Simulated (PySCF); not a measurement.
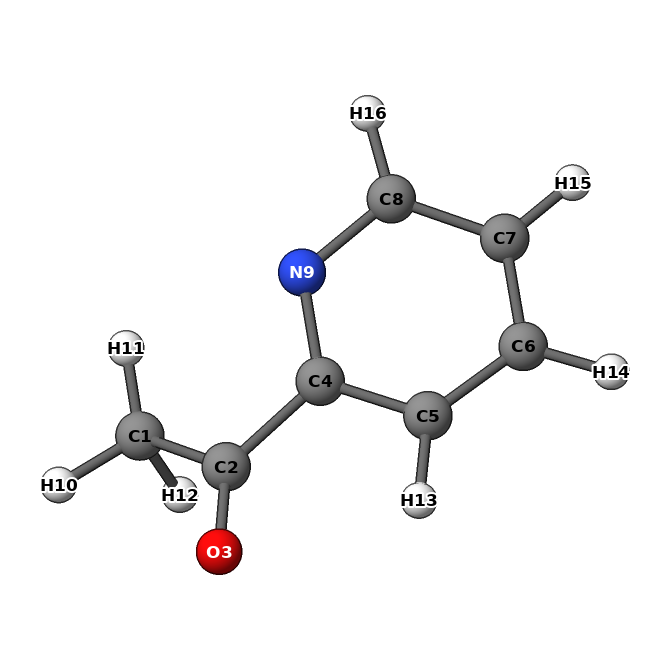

The questions are on isotropic NMR shieldings of the C atoms. Geometry: a frame of a GFN2-xTB molecular-dynamics simulation, not a minimum. Properties computed with GIAO PBE0/pcSseg-1 NMR shielding, non-relativistic, gas phase (PySCF 2.14.0).

Question: Which C atom is the most shielded (lowest chemical shift)?

Answer: C1 (154.5 ppm).

Question: Which C atom is the least shielded (highest chemical shift)?

Answer: C2 (−17.1 ppm).

Question: How wide is the range of C shifts?

Answer: 171.6 ppm.

List the isotropic NMR shieldings of the C atoms.

| atom | σ (ppm) |
| --- | --- |
| C1 | 154.5 |
| C2 | −17.1 |
| C4 | 32.9 |
| C5 | 66.8 |
| C6 | 55.2 |
| C7 | 62.2 |
| C8 | 31.0 |

Cost: the PBE0/pcSseg-1 NMR shielding run behind this (16 atoms in its input) took 71 s (wall time) on one thread (processor not recorded).
